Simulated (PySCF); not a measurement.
**Run report: C5H14P2Si, NMR shielding calculation**

C5H14P2Si, computed with GIAO PBE0/pcSseg-1 NMR shielding, non-relativistic, IEF-PCM benzene (PySCF 2.14.0).

The geometry comes from this level: PBE0-D3(BJ)/def2-SVP. It belongs to a series of runs on one base structure; here: solvent benzene. Figures and captions count atoms from 1; the log counts them from 0 in places.

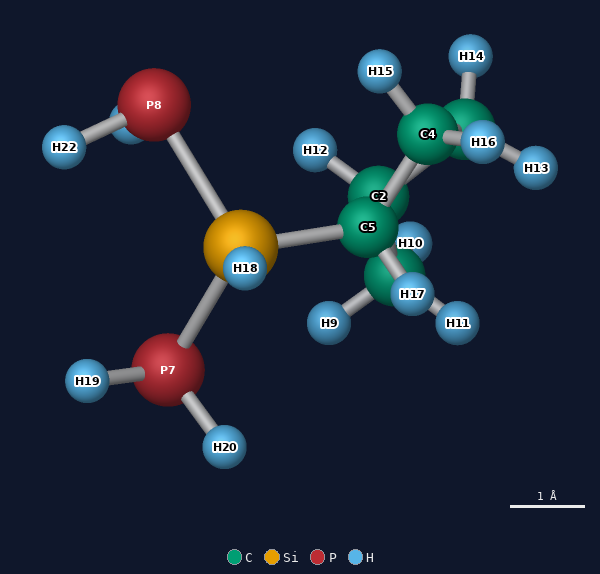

*The input geometry (ball-and-stick view, seen at a tilt; atoms are numbered from 1 in the order of the input).*

Bond lengths as drawn: C–C 1.51 to 1.55 Å, C–H 1.10 to 1.11 Å, C–Si 1.88 Å, H–P 1.43 Å, H–Si 1.50 Å and P–Si 2.27 Å.

### Key numbers

| quantity | value |
| --- | --- |
| outcome | converged |
| total energy | −1170.461086 hartree |
| HOMO | −7.18 eV |
| LUMO | 0.22 eV |
| dipole moment | 1.19 D |
| isotropic shielding, C | 149.3 to 162.5 ppm |
| isotropic shielding, Si | 366.4 ppm |
| isotropic shielding, P | 581.1 to 591.1 ppm |
| isotropic shielding, H | 26.3 to 30.5 ppm |
| hardware | 1 CPU thread, shared host |
| wall time | 2.1 min |
| peak memory | 1.3 GiB |

### Input
```
{"job": {"kind": "nmr", "xc": "PBE0", "basis": "pcSseg-1", "solvent": "benzene", "pop": true}, "charge": 0, "multiplicity": 1}
C     -1.772755    -1.392771     0.576518
C     -1.211195    -0.034700     0.224704
C     -2.020779     0.920400    -0.676257
C     -0.710718     1.339359    -1.365091
C     -0.052585     0.052921    -0.808170
Si     1.724031     0.084036    -0.186926
P      2.095027    -1.835700     0.963623
P      1.965783     1.879497     1.182695
H     -1.030673    -2.000975     1.118693
H     -2.664259    -1.302361     1.217408
H     -2.065599    -1.944620    -0.331719
H     -0.924446     0.496561     1.150498
H     -2.672843     0.352145    -1.359539
H     -2.622699     1.702064    -0.187665
H     -0.284169     2.249053    -0.911897
H     -0.716882     1.470361    -2.457040
H     -0.159108    -0.769557    -1.538756
H      2.689879     0.280019    -1.315695
H      3.509222    -1.648963     1.045777
H      2.175654    -2.660089    -0.203104
H      1.375798     1.227618     2.310314
H      3.297606     1.529738     1.565573
```

The first line tells a small driver script what to run in PySCF; the rest is the geometry in Å.

Launch command:
```bash
OMP_NUM_THREADS=1 python <driver script> task.json out
```

### What the program printed
```
coarse grid: 18984 points
cycle   1  E = -1170.3674297285  dE =  5.170e-01  |g| = 3.915e-01  |ddm| = 4.139e+00
cycle   2  E = -1170.3538823978  dE =  1.355e-02  |g| = 4.619e-01  |ddm| = 8.625e-01
cycle   3  E = -1170.4104228601  dE = -5.654e-02  |g| = 5.357e-02  |ddm| = 5.172e-01
cycle   4  E = -1170.4109911590  dE = -5.683e-04  |g| = 2.354e-02  |ddm| = 7.794e-02
cycle   5  E = -1170.4111192056  dE = -1.280e-04  |g| = 4.433e-03  |ddm| = 2.507e-02
cycle   6  E = -1170.4111237101  dE = -4.505e-06  |g| = 1.496e-03  |ddm| = 6.405e-03
final grid: 167032 points
cycle   7  E = -1170.4610640777  dE = -4.397e-05  |g| = 8.941e-03  |ddm| = 4.345e-02
cycle   8  E = -1170.4610524209  dE =  1.166e-05  |g| = 1.124e-02  |ddm| = 2.037e-02
cycle   9  E = -1170.4610853710  dE = -3.295e-05  |g| = 8.419e-04  |ddm| = 1.148e-02
cycle  10  E = -1170.4610855314  dE = -1.604e-07  |g| = 2.023e-04  |ddm| = 1.090e-03
cycle  11  E = -1170.4610855408  dE = -9.346e-09  |g| = 5.479e-05  |ddm| = 2.147e-04
cycle  12  E = -1170.4610855415  dE = -6.858e-10  |g| = 1.771e-05  |ddm| = 8.030e-05
```

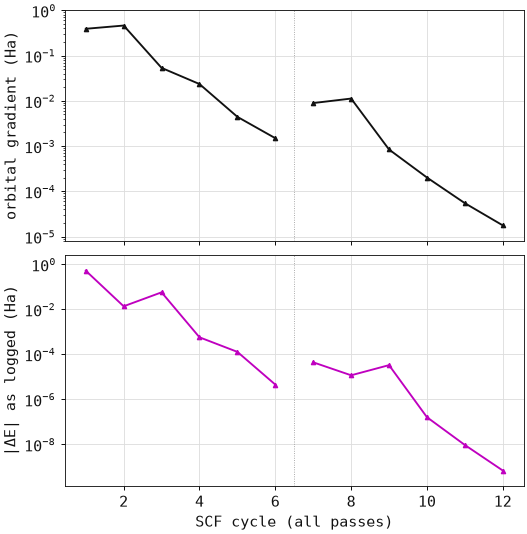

*Convergence of the self-consistent field: orbital gradient and size of the energy change against the SCF cycle. The dotted line marks the change from a coarse to the final integration grid.*

The first 6 cycles use a coarse grid, the final grid takes over at cycle 7, and the field converges after 12 cycles in all.

```
converged SCF energy = -1170.4610855415

GIAO shielding tensors (ppm)
atom      isotropic    diamagn.    paramagn.     s11        s22        s33       span
  0 C      159.946     245.711     -85.765    144.603    150.626    184.609     40.006
  1 C      149.346     247.863     -98.517    130.644    155.729    161.665     31.021
  2 C      151.739     252.776    -101.037    139.568    144.358    171.291     31.723
  3 C      162.538     250.158     -87.621    147.708    163.248    176.657     28.949
  4 C      154.778     253.273     -98.496    139.992    149.981    174.359     34.367
  5 Si     366.437     881.627    -515.189    316.527    380.782    402.003     85.476
  6 P      581.107     968.039    -386.932    513.692    581.730    647.900    134.208
  7 P      591.115     967.843    -376.728    536.986    579.892    656.466    119.480
  8 H       29.924      30.243      -0.319     24.047     30.361     35.365     11.318
  9 H       30.096      28.418       1.678     25.887     26.853     37.547     11.660
 10 H       30.512      30.443       0.069     27.200     28.684     35.652      8.452
 11 H       29.335      33.626      -4.291     26.747     29.556     31.702      4.955
 12 H       29.603      31.671      -2.068     26.565     27.867     34.377      7.813
 13 H       29.281      30.390      -1.109     25.295     26.166     36.381     11.086
 14 H       29.261      31.358      -2.097     24.870     29.988     32.924      8.055
 15 H       29.575      30.349      -0.774     25.462     26.238     37.024     11.562
 16 H       29.792      34.136      -4.343     27.094     30.065     32.219      5.125
 17 H       26.345      30.131      -3.787     23.272     24.090     31.672      8.400
 18 H       29.428      29.157       0.270     23.822     26.891     37.569     13.747
 19 H       29.173      29.680      -0.507     23.648     26.537     37.335     13.687
 20 H       29.537      30.287      -0.750     24.879     27.938     35.794     10.914
 21 H       29.713      29.426       0.287     24.640     26.775     37.725     13.085
```

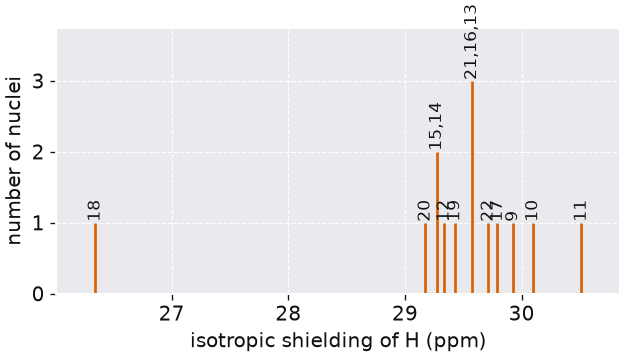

*Isotropic shieldings of the hydrogen nuclei in this fixed geometry, labelled by atom number; shielding grows to the right, so chemical shift grows to the left.*

The least shielded is H18 (26.3 ppm), the most shielded H11 (30.5 ppm).

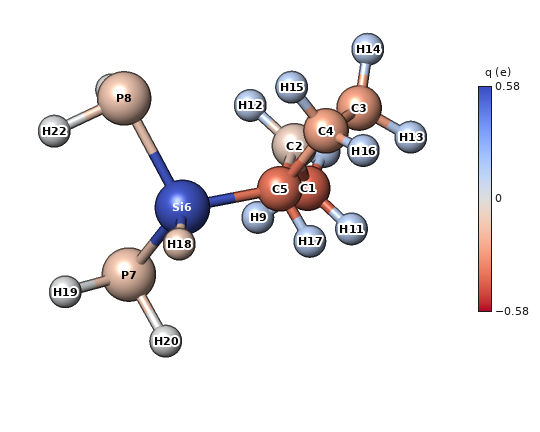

*IAO charges, as the colour of each atom (ball-and-stick view, seen at a tilt; atoms are numbered from 1 in the order of the input).*

By element: C −0.41 to −0.09, Si +0.55, P −0.13 and H −0.11 to +0.14 e.

Hardware: one thread of Intel Xeon at 2.5 GHz. The machine was shared with other jobs.
